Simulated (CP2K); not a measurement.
# The N K edge of ammonia borane in the gas phase

The N K edge of one free molecule of ammonia borane (BNH₆), computed by linear-response time-dependent DFT in CP2K (PBE with 45 % exact exchange, aug-cc-pVTZ basis) at a relaxed geometry; the core level is corrected by the GW2X method. Each line is drawn as a Gaussian of 0.4 eV full width. The dashed line marks the ionisation threshold.

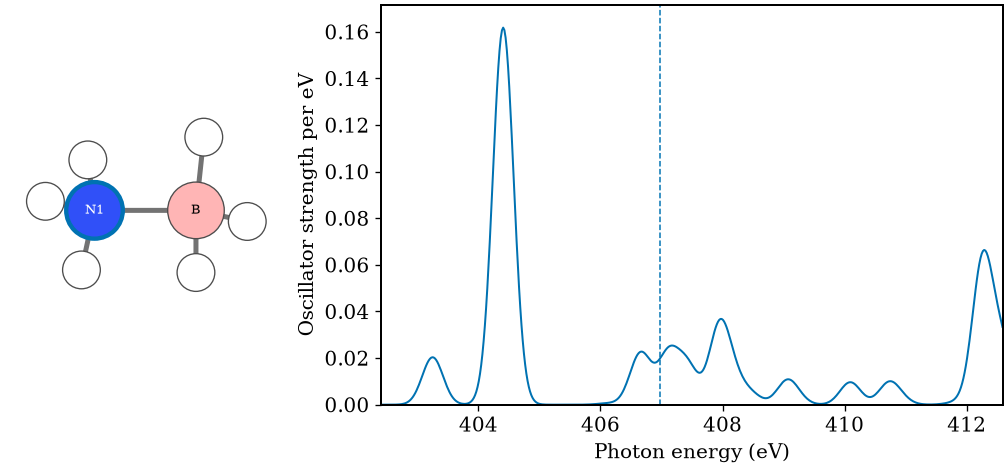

The first maximum, a weak one, lies at 403.2 eV, 3.7 eV below the threshold at 407.0 eV. N 1s lines computed in this way usually lie within about 1 eV of measured ones; vibrations are left out. Lines above the threshold stand for a continuum and depend on the basis set.

Cost of the run (CP2K, core-level spectrum, PBEh(45%), all-electron, BH6N, 8 atoms, basis aug-cc-pVTZ): 30 s of wall time on 2 threads of Arm Neoverse V1, shared host.
